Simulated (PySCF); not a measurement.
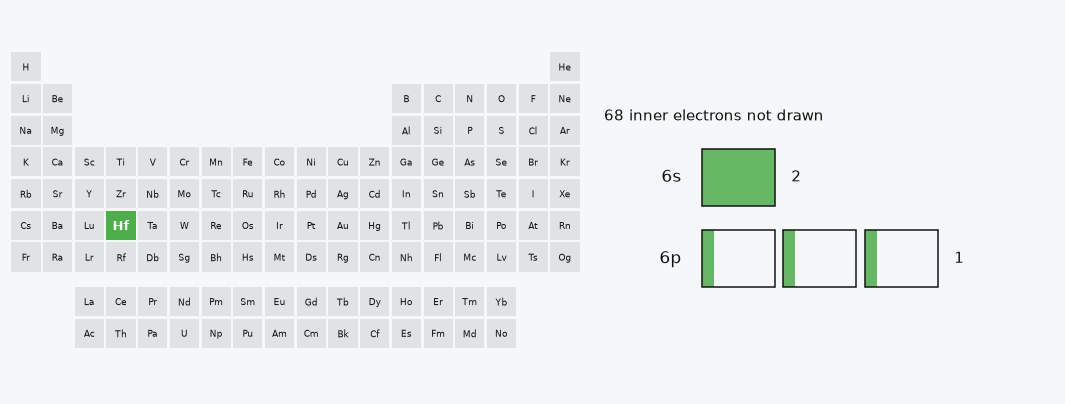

*Left, the place of hafnium in the periodic table; right, the outer shells of the nominal configuration: a box for each of the 2l + 1 orbitals, shaded by the share of the shell that is filled, with the electron count at the right.*

# Hf⁺: atomic calculation

Hf⁺, configuration 1s2 2s2 2p6 3s2 3p6 3d10 4s2 4p6 4d10 4f14 5s2 5p6 6s2 6p1, multiplicity 2. Computed at this level: unrestricted HF, x2c-QZVPPall, spin-free X2C-1e, Gaussian nucleus (PySCF).

Key numbers:

- outcome: converged
- total energy: −15073.1987 hartree
- ⟨S²⟩: 1.031
- ⟨L²⟩: 3.15
- SCF iterations: 17
- hardware: 1 CPU thread, shared host
- CPU time: 26 s (integrals apart)

Notes:

Radii and densities are those of the two-component orbitals, without the picture-change correction, so the innermost s shells come out slightly too small (about 1 % for 1s near Z = 40, more for heavier atoms). This is not the ground configuration of the species. ⟨S²⟩ is 1.03 where a pure state of this multiplicity has 0.75, so the determinant is spin-contaminated. ⟨L²⟩ departs from that of the intended term, so the determinant mixes terms.

Input file:
```python
from pyscf import gto, scf, dft, mp, cc
import basis_set_exchange as bse
mol = gto.M(atom="Hf 0 0 0", charge=1, spin=1, symmetry="D2h",
            basis=gto.basis.parse(bse.get_basis("x2c-QZVPPall", elements=["Hf"], fmt="nwchem")),
            nucmod="G")
mf = scf.UHF(mol).sfx2c1e()
mf.irrep_nelec = {'Ag': (10, 10), 'B1g': (2, 2), 'B2g': (2, 2), 'B3g': (2, 2), 'Au': (1, 1), 'B1u': (6, 6), 'B2u': (7, 6), 'B3u': (6, 6)}
mf.kernel()
```

The script is an equivalent of what the driver set up; the driver started from orbitals of its own, so the log can be shorter than this script's would be, and it computed the properties (radii, ⟨L²⟩, response) afterwards. It held the occupations shell by shell, which the script's counts by irreducible representation don't always enforce.

Output (extracts):
```
damping factor = 0
level_shift factor = 0
DIIS = <class 'pyscf.scf.diis.CDIIS'>
diis_start_cycle = 1
diis_space = 10
diis_damp = 0
SCF conv_tol = 1e-09
SCF conv_tol_grad = None
number electrons alpha = 36  beta = 35
cycle= 1 E= -15073.2110234082  delta_E= -0.0047  |g|= 0.0263  |ddm|= 0.118
cycle= 2 E= -15073.2148848631  delta_E= -0.00386  |g|= 0.0275  |ddm|= 0.103
cycle= 3 E= -15073.2149842014  delta_E= -9.93e-05  |g|= 0.0275  |ddm|= 0.00265
cycle= 4 E= -15073.1996004466  delta_E= 0.0154  |g|= 0.0289  |ddm|= 0.573
cycle= 5 E= -15073.1986956049  delta_E= 0.000905  |g|= 0.0265  |ddm|= 0.0802
cycle= 6 E= -15073.1963185427  delta_E= 0.00238  |g|= 0.0435  |ddm|= 0.298
cycle= 7 E= -15073.1958609344  delta_E= 0.000458  |g|= 0.0561  |ddm|= 0.0743
cycle= 8 E= -15073.1964685009  delta_E= -0.000608  |g|= 0.0434  |ddm|= 0.0705
cycle= 9 E= -15073.1972689464  delta_E= -0.0008  |g|= 0.0287  |ddm|= 0.0722
cycle= 10 E= -15073.1980085682  delta_E= -0.00074  |g|= 0.0183  |ddm|= 0.0819
cycle= 11 E= -15073.1985399175  delta_E= -0.000531  |g|= 0.0111  |ddm|= 0.0938
cycle= 12 E= -15073.1987438637  delta_E= -0.000204  |g|= 0.00096  |ddm|= 0.0878
cycle= 13 E= -15073.1987473592  delta_E= -3.5e-06  |g|= 0.000701  |ddm|= 0.0173
cycle= 14 E= -15073.1987476617  delta_E= -3.02e-07  |g|= 4.05e-05  |ddm|= 0.00678
cycle= 15 E= -15073.1987476699  delta_E= -8.16e-09  |g|= 2.49e-05  |ddm|= 0.000485
cycle= 16 E= -15073.1987476709  delta_E= -1.03e-09  |g|= 9.78e-06  |ddm|= 0.000153
cycle= 17 E= -15073.198747671  delta_E= -1.47e-10  |g|= 1e-05  |ddm|= 2.62e-05
converged SCF energy = -15073.198747671  <S^2> = 1.0311526  2S+1 = 2.2637603
```

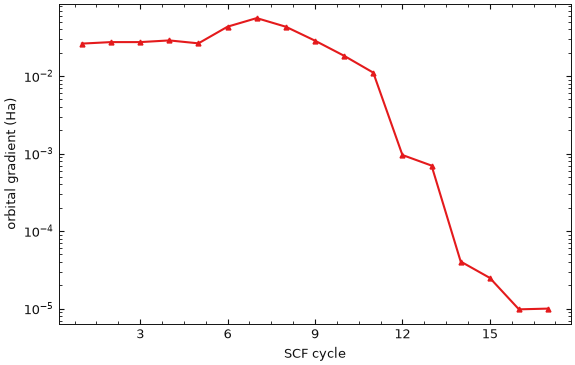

*Convergence: orbital gradient against the SCF cycle.*

The residual comes down with one gentle hump, around step 7. It goes from 0.026 to 1.0×10⁻⁵ in 17 steps.

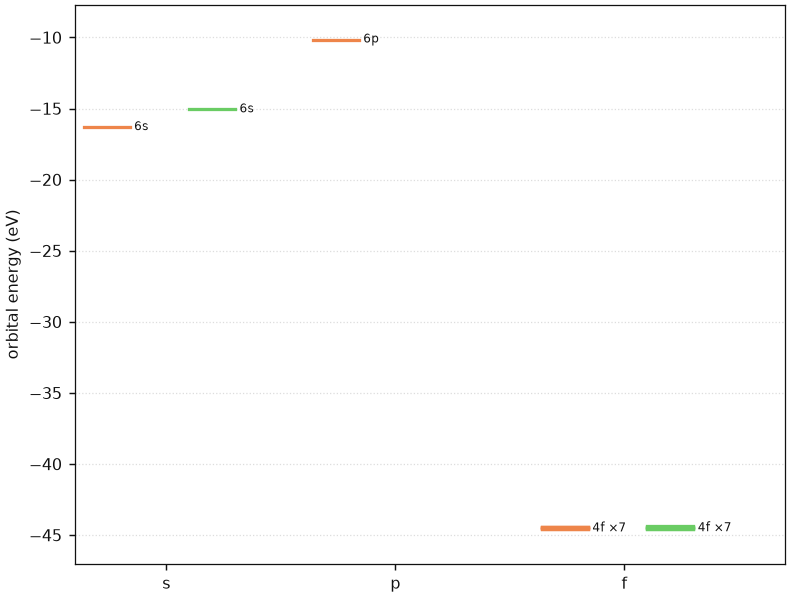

*Orbital energies of the mean field, from the top down to −44.6 eV, by angular momentum, α spin at the left of each column and β at the right; ×n counts the orbitals under one label.*

The highest filled orbital is 6p α at −10.1 eV, the lowest empty one d α at −7.46 eV.

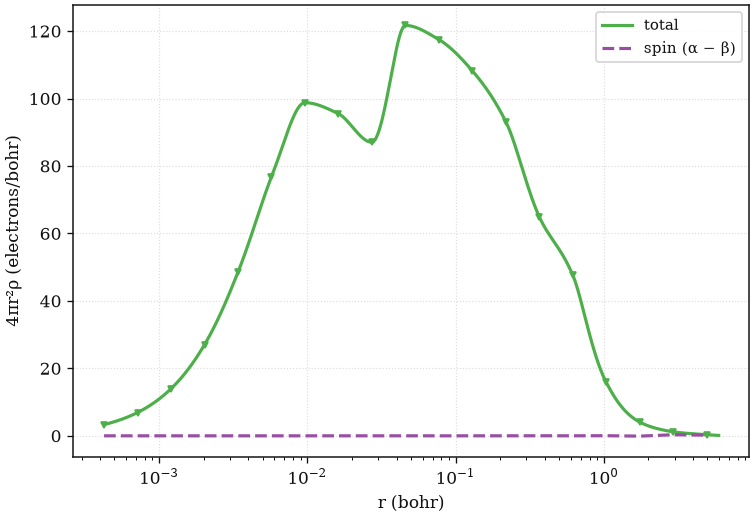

*Spherically averaged radial density 4πr²ρ of the mean field and its spin part; markers are the stored points, which are sparse, and the line is a monotone interpolation between them.*

The largest stored value is 122 electrons/bohr at r = 0.046 bohr. Root-mean-square radii of the shells: 4d 0.578, 4f 0.740, 5s 1.21, 5p 1.42, 6s 3.20, 6p 4.26 bohr.
